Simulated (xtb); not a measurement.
Run report: C$_{6}$HNO$_{5}$W, geometry relaxation (part 1 of 4)

The run: geometry relaxation of C$_{6}$HNO$_{5}$W (W(CNH)(CO)5), SMILES [NH+]#[C-]->[W](<-[C-]#[O+])(<-[C-]#[O+])(<-[C-]#[O+])(<-[C-]#[O+])<-[C-]#[O+]. Method and program: GFN-FF (xtb 6.7.1 later snapshot).

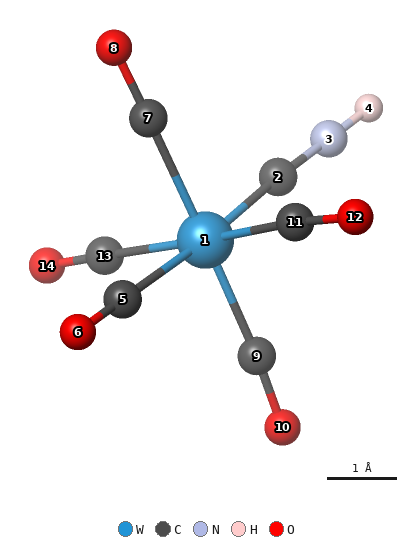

The starting structure (ball-and-stick view, seen at a tilt; atoms are numbered from 1 in the order of the input). Sticks mark near contacts.

## Input (struc.xyz)
```
14
W(CNH)(CO)5
W     -0.05826000     0.00053000    -0.25313000
C     -0.01344000    -0.07315000     1.69641000
N     -0.04405000    -0.09927000     2.98551000
H     -0.02017000    -0.01684000     3.90416000
C      0.01676000     0.01215000    -2.30028000
O      0.05416000     0.03175000    -3.42547000
C      2.00753000     0.02668000    -0.35785000
O      3.18365000    -0.03731000    -0.36705000
C     -1.98264000     0.01025000    -0.24081000
O     -3.14504000    -0.07299000    -0.25703000
C      0.05352000     1.95116000    -0.33448000
O      0.00387000     3.15609000    -0.34279000
C     -0.06989000    -2.04114000    -0.27127000
O     -0.04033000    -3.08455000    -0.41232000
```

Launched with:
```bash
xtb struc.xyz -c 0 --gff -o vtight --parallel 1 | tee struc.out
```

## Output
```
* xtb version 6.7.1
   ID    Z sym.   atoms
    1   74 W      1
    2    6 C      2, 5, 7, 9, 11, 13
    3    7 N      3
    4    1 H      4
    5    8 O      6, 8, 10, 12, 14

           -------------------------------------------------
          |                Calculation Setup                |
           -------------------------------------------------

          program call               : xtb struc.xyz -c 0 --gff -o vtight --parallel 1
          coordinate file            : struc.xyz
          omp threads                :                     1

          ==================== Thresholds ====================
          CN  :   150.00000
          rep :   500.00000
          disp:  2500.00000
          HB1 :   250.00000
          HB2 :   450.00000

          Pauling EN used:
          Z : 1  EN :  2.20
          Z : 6  EN :  2.55
          Z : 7  EN :  3.04
          Z : 8  EN :  3.44
          Z :74  EN :  1.70
          electric field strengths (au): 0.000

           -------------------------------------------------
          |           Force Field Initialization            |
           -------------------------------------------------

          distances ...
          ----------------------------------------
          generating topology and atomic info file ...
          pair mat ...
          computing topology distances matrix with Floyd-Warshall algo ...
          making topology EEQ charges ...
          #fragments for EEQ constrain: 1
          ----------------------------------------
          generating topology and atomic info file ...
          pair mat ...
          computing topology distances matrix with Floyd-Warshall algo ...
          making topology EEQ charges ...
          #fragments for EEQ constrain: 1
          rings ...
          # BATM   102
          # H in HB   1

  atom   neighbors  erfCN metchar sp-hybrid imet pi  qest     coordinates
    1  W       6    4.23   0.01         0    2    0   0.405   -0.110095    0.001002   -0.478346
    2  C       2    1.92   0.00         1    0    1   0.093   -0.025398   -0.138233    3.205750
    3  N       2    1.93   0.00         1    0    1  -0.176   -0.083242   -0.187593    5.641796
    4  H       1    0.98   0.00         0    0    0   0.236   -0.038116   -0.031823    7.377793
    5  C       2    1.92   0.00         1    0    1   0.166    0.031672    0.022960   -4.346899
    6  O       1    0.98   0.00         1    0    1  -0.278    0.102348    0.059999   -6.473200
    7  C       2    1.92   0.00         1    0    1   0.166    3.793682    0.050418   -0.676238
    8  O       1    0.98   0.00         1    0    1  -0.278    6.016227   -0.070506   -0.693624
    9  C       2    1.92   0.00         1    0    1   0.166   -3.746647    0.019370   -0.455065
   10  O       1    0.98   0.00         1    0    1  -0.278   -5.943264   -0.137931   -0.485716
   11  C       2    1.92   0.00         1    0    1   0.166    0.101138    3.687158   -0.632076
   12  O       1    0.98   0.00         1    0    1  -0.278    0.007313    5.964146   -0.647779
   13  C       2    1.92   0.00         1    0    1   0.166   -0.132073   -3.857196   -0.512626
   14  O       1    0.98   0.00         1    0    1  -0.278   -0.076213   -5.828955   -0.779172

          #atoms :   14
          #bonds :   13
          #angl  :   22
          #tors  :   0
          #nmol  :   1
          #optfrag :   1
           -------------------------------------------------
          |                   G F N - F F                   |
          |          A general generic force-field          |
          |                  Version 1.0.3                  |
           -------------------------------------------------
          Number of HB bonds (bound hydrogen)     16
          Number of HB bonds (unbound hydrogen)   5
          Number of XB bonds                      0

 E+G (total)                   0 d,  0 h,  0 min,  0.000 sec
 distance/D3 list               ...        0 min,  0.000 sec (  1.121%)
 non bonded repulsion           ...        0 min,  0.000 sec (  6.911%)
 dCN                            ...        0 min,  0.000 sec (  8.167%)
 EEQ energy and q               ...        0 min,  0.000 sec ( 10.568%)
 D3                             ...        0 min,  0.000 sec ( 14.915%)
 EEQ gradient                   ...        0 min,  0.000 sec (  2.394%)
 bonds                          ...        0 min,  0.000 sec (  8.102%)
 bend and torsion               ...        0 min,  0.000 sec (  4.514%)
 bonded ATM                     ...        0 min,  0.000 sec (  5.529%)
 HB/XB (incl list setup)        ...        0 min,  0.000 sec ( 30.004%)

         :::::::::::::::::::::::::::::::::::::::::::::::::::::
         ::                     SUMMARY                     ::
         :::::::::::::::::::::::::::::::::::::::::::::::::::::
         :: total energy              -3.028049505267 Eh    ::
         :: gradient norm              0.561029471149 Eh/a0 ::
         ::.................................................::
         :: bond energy               -2.980990093382 Eh    ::
         :: angle energy               0.004929333911 Eh    ::
         :: torsion energy             0.000000000000 Eh    ::
         :: repulsion energy           0.255400615412 Eh    ::
         :: electrostat energy        -0.298096116019 Eh    ::
         :: dispersion energy         -0.012171322742 Eh    ::
         :: HB energy                 -0.000000000599 Eh    ::
         :: XB energy                  0.000000000000 Eh    ::
         :: bonded atm energy          0.002878078152 Eh    ::
         :: external energy            0.000000000000 Eh    ::
         :: add. restraining           0.000000000000 Eh    ::
         :: total charge              -0.000000000000 e     ::
         :::::::::::::::::::::::::::::::::::::::::::::::::::::

      -----------------------------------------------------------
     |                   =====================                   |
     |                        A N C O P T                        |
     |                   =====================                   |
     |               Approximate Normal Coordinate               |
     |                Rational Function Optimizer                |
      -----------------------------------------------------------

          ...................................................
          :                      SETUP                      :
          :.................................................:
          :   optimization level         verytight          :
          :   max. optcycles                   280          :
          :   ANC micro-cycles                  20          :
          :   degrees of freedom                36          :
          :.................................................:
          :   RF solver                   davidson          :
          :   write xtbopt.log                true          :
          :   linear?                        false          :
          :   energy convergence         0.1000000E-06 Eh   :
          :   grad. convergence          0.2000000E-03 Eh/α :
          :   maximum RF displ.          1.0000000          :
          :   Hlow (freq-cutoff)         0.1000000E-01      :
          :   Hmax (freq-cutoff)         5.0000000          :
          :   S6 in model hess.         20.0000000          :
          ...................................................

generating ANC from exact Hessian ...
Using GFN-FF Lindh-Hessian
 Shifting diagonal of input Hessian by    9.9657872373553995E-003
 Lowest  eigenvalues of input Hessian
    0.000000    0.000000    0.000000    0.000000    0.000000    0.000000
    0.010000    0.010408    0.010480    0.010630    0.010763    0.010868
    0.011030    0.013570    0.014924    0.017400    0.019289    0.019834
 Highest eigenvalues
    2.271453    2.353928    2.505552    2.513206    2.649610    3.085314

........................................................................
.............................. CYCLE    1 ..............................
........................................................................
     iter. time                 ...        0 min,  0.000 sec
 * total energy  :    -3.0280495 Eh     change        0.0000000E+00 Eh
   gradient norm :     0.5610295 Eh/α   predicted     0.0000000E+00 (   0.00%)
   displ. norm   :     0.2372911 α      lambda       -0.1167213E+00
   maximum displ.:     0.1285053 α      in ANC's #34, #36, #31, ...

........................................................................
.............................. CYCLE    2 ..............................
........................................................................
     iter. time                 ...        0 min,  0.000 sec
 * total energy  :    -3.0904745 Eh     change       -0.6242502E-01 Eh
   gradient norm :     0.0673926 Eh/α   predicted    -0.6164674E-01 (  -1.25%)
   displ. norm   :     0.3090096 α      lambda       -0.6122442E-02
   maximum displ.:     0.1140100 α      in ANC's #4, #10, #6, ...

........................................................................
.............................. CYCLE    3 ..............................
........................................................................
     iter. time                 ...        0 min,  0.000 sec
 * total energy  :    -3.0925569 Eh     change       -0.2082345E-02 Eh
   gradient norm :     0.0433343 Eh/α   predicted    -0.3353524E-02 (  61.05%)
   displ. norm   :     0.4689759 α      lambda       -0.9238239E-02
   maximum displ.:     0.3005672 α      in ANC's #7, #15, #14, ...

........................................................................
.............................. CYCLE    4 ..............................
........................................................................
     iter. time                 ...        0 min,  0.000 sec
 * total energy  :    -3.0892818 Eh     change        0.3275027E-02 Eh
   gradient norm :     0.1058770 Eh/α   predicted    -0.5635037E-02 (-272.06%)
   displ. norm   :     0.2383240 α      lambda       -0.1064868E-01
   maximum displ.:     0.1104420 α      in ANC's #15, #6, #7, ...

........................................................................
.............................. CYCLE    5 ..............................
........................................................................
     iter. time                 ...        0 min,  0.000 sec
 * total energy  :    -3.0946936 Eh     change       -0.5411781E-02 Eh
   gradient norm :     0.0178871 Eh/α   predicted    -0.5626754E-02 (   3.97%)
   displ. norm   :     0.4019767 α      lambda       -0.3037635E-02
   maximum displ.:     0.1949142 α      in ANC's #7, #5, #6, ...

........................................................................
.............................. CYCLE    6 ..............................
........................................................................
     iter. time                 ...        0 min,  0.000 sec
 * total energy  :    -3.0903001 Eh     change        0.4393576E-02 Eh
   gradient norm :     0.0525230 Eh/α   predicted    -0.1764225E-02 (-140.15%)
   displ. norm   :     0.2702483 α      lambda       -0.9405816E-02
   maximum displ.:     0.1221879 α      in ANC's #5, #7, #6, ...

........................................................................
.............................. CYCLE    7 ..............................
........................................................................
     iter. time                 ...        0 min,  0.000 sec
 * total energy  :    -3.0950624 Eh     change       -0.4762343E-02 Eh
   gradient norm :     0.0141199 Eh/α   predicted    -0.5046373E-02 (   5.96%)
   displ. norm   :     0.2275358 α      lambda       -0.9910760E-03
   maximum displ.:     0.1174924 α      in ANC's #6, #7, #3, ...

........................................................................
.............................. CYCLE    8 ..............................
........................................................................
     iter. time                 ...        0 min,  0.000 sec
 * total energy  :    -3.0936545 Eh     change        0.1407862E-02 Eh
   gradient norm :     0.0332788 Eh/α   predicted    -0.5211937E-03 (-137.02%)
   displ. norm   :     0.1795429 α      lambda       -0.3454204E-02
   maximum displ.:     0.0935794 α      in ANC's #3, #6, #16, ...
```

Cost: the xtb run behind this (14 atoms in its input) took 0.02 s of wall time on one thread of Arm Neoverse V2. The host was shared with other jobs, which can slow a run.
